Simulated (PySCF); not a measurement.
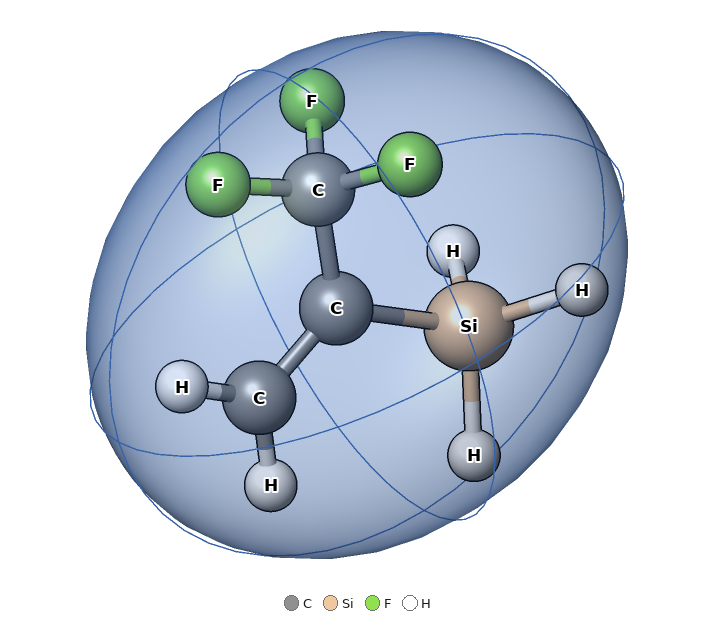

The ellipsoid shows the static dipole polarisability: its half-axes are proportional to the principal values. The geometry was computed by an optimisation with PBE0-D3(BJ)/def2-SVP. No frequency run is at hand to confirm it as a minimum. Level of theory: CAM-B3LYP/def2-SVPD (PySCF 2.14.0).

Give the principal values, the mean and the anisotropy.

Principal values 54.4, 67.0, 77.1 bohr³; mean 66.1 bohr³ (9.80 Å³); anisotropy 19.7 bohr³, so the longest axis is 1.42 times the shortest.

Run time: a run of the TDDFT CAM-B3LYP/def2-SVPD calculation behind this took 2.6 min of wall time on one thread of Arm Neoverse V1. Shared host.
